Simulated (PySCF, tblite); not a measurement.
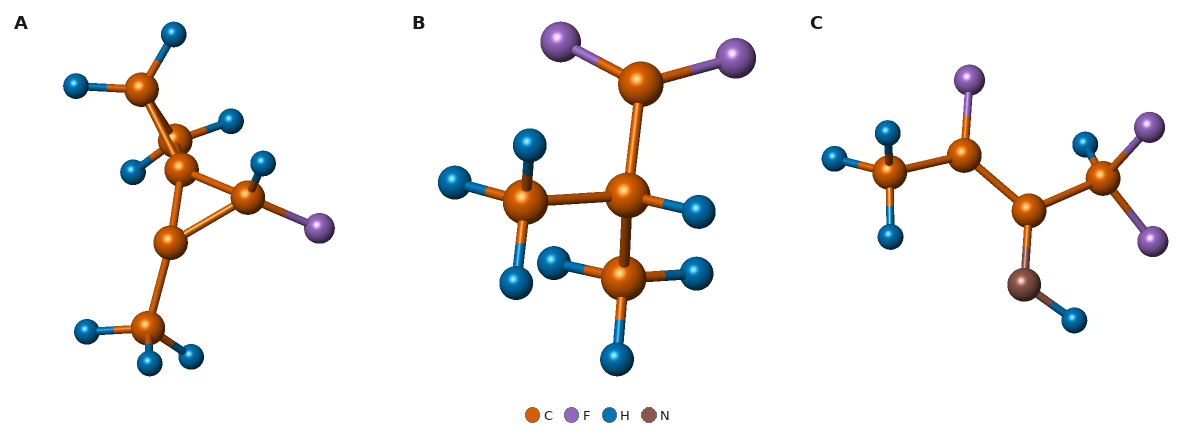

The picture comes from a calculation with PySCF and tblite.

```xyz
13
charge 0, multiplicity 2
C    -1.0144   -0.8343    0.3200
C     0.0110    0.0134   -0.4601
C     1.4306   -0.2579    0.0365
C    -0.3063    1.4611   -0.3309
F    -0.2101    2.0345    0.8788
F    -1.4086    1.9233   -0.9444
H    -0.7908   -1.8895    0.1840
H    -2.0222   -0.6401   -0.0395
H    -0.9666   -0.5982    1.3804
H    -0.0655   -0.2326   -1.5244
H     1.5223    0.0210    1.0836
H     1.6624   -1.3147   -0.0630
H     2.1539    0.3145   -0.5386
```

> Which panel shows the molecule in this file?

B. The file holds C4H7F2, `CC(C)[C](F)F`.

Wall times: PySCF (13 atoms), 36 s, on one thread of Arm Neoverse V1. Time covers all that its run computed. The hosts were shared with other jobs, which can slow a run.
